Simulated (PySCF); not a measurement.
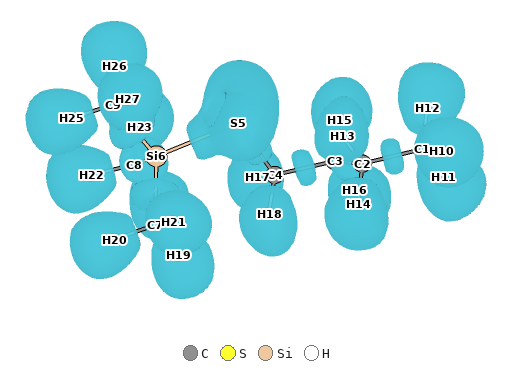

*C7H18SSi (SMILES CCCCS[Si](C)(C)C). Isosurface of the ELF at 0.8 (cyan), seen from one side. Only the valence region is drawn (cores and ρ < 0.01 e/Å³ removed).*

Geometry: GFN2-xTB.

Method: KT2/6-31G*, SCF density, gas phase, non-relativistic (PySCF 2.14.0).

```yaml
atoms:
  - { symbol: C, position_ang: [4.4371, -0.0047, 0.0810] }
  - { symbol: C, position_ang: [2.9543, 0.3401, 0.0398] }
  - { symbol: C, position_ang: [2.1269, -0.6228, 0.8865] }
  - { symbol: C, position_ang: [0.6420, -0.3003, 0.8446] }
  - { symbol: S, position_ang: [-0.0385, -0.5893, -0.8356] }
  - { symbol: Si, position_ang: [-2.1080, 0.0037, -0.5389] }
  - { symbol: C, position_ang: [-2.1813, 1.8460, -0.0478] }
  - { symbol: C, position_ang: [-2.8908, -1.0675, 0.8325] }
  - { symbol: C, position_ang: [-2.9502, -0.2941, -2.2133] }
  - { symbol: H, position_ang: [5.0084, 0.6906, -0.5294] }
  - { symbol: H, position_ang: [4.8140, 0.0439, 1.1009] }
  - { symbol: H, position_ang: [4.6036, -1.0106, -0.2977] }
  - { symbol: H, position_ang: [2.5953, 0.2966, -0.9898] }
  - { symbol: H, position_ang: [2.8056, 1.3598, 0.4041] }
  - { symbol: H, position_ang: [2.2779, -1.6424, 0.5263] }
  - { symbol: H, position_ang: [2.4616, -0.5776, 1.9271] }
  - { symbol: H, position_ang: [0.0905, -0.9413, 1.5317] }
  - { symbol: H, position_ang: [0.4669, 0.7445, 1.0997] }
  - { symbol: H, position_ang: [-1.7600, 2.0174, 0.9391] }
  - { symbol: H, position_ang: [-3.2073, 2.2003, -0.0288] }
  - { symbol: H, position_ang: [-1.6312, 2.4632, -0.7528] }
  - { symbol: H, position_ang: [-3.9615, -0.8980, 0.8914] }
  - { symbol: H, position_ang: [-2.7334, -2.1260, 0.6444] }
  - { symbol: H, position_ang: [-2.4711, -0.8402, 1.8087] }
  - { symbol: H, position_ang: [-3.9990, -0.0197, -2.1699] }
  - { symbol: H, position_ang: [-2.8889, -1.3375, -2.5049] }
  - { symbol: H, position_ang: [-2.4828, 0.2923, -2.9976] }
```

> Describe the localisation domains.

At this value the surface marks out three regions between bonded C–C atoms (shared pairs), one region between bonded C–S atoms (shared pairs), three regions between bonded C–Si atoms (shared pairs), 18 regions around hydrogen nuclei and one region on S in which the atom's valence shell and bonds are merged.

Values along some short contacts:
C–C (1.52 Å): the ELF peaks at about 0.95 between the atoms (a shared electron pair). C–S (1.84 Å): the ELF peaks at about 0.90 between the atoms: a covalent bond.

The KT2/6-31G* NMR shielding run behind this (27 atoms in its input) took 54 s of wall time on one thread of Arm Neoverse V2, with a peak memory of 0.8 GiB. The host was shared with other jobs, which can slow a run.
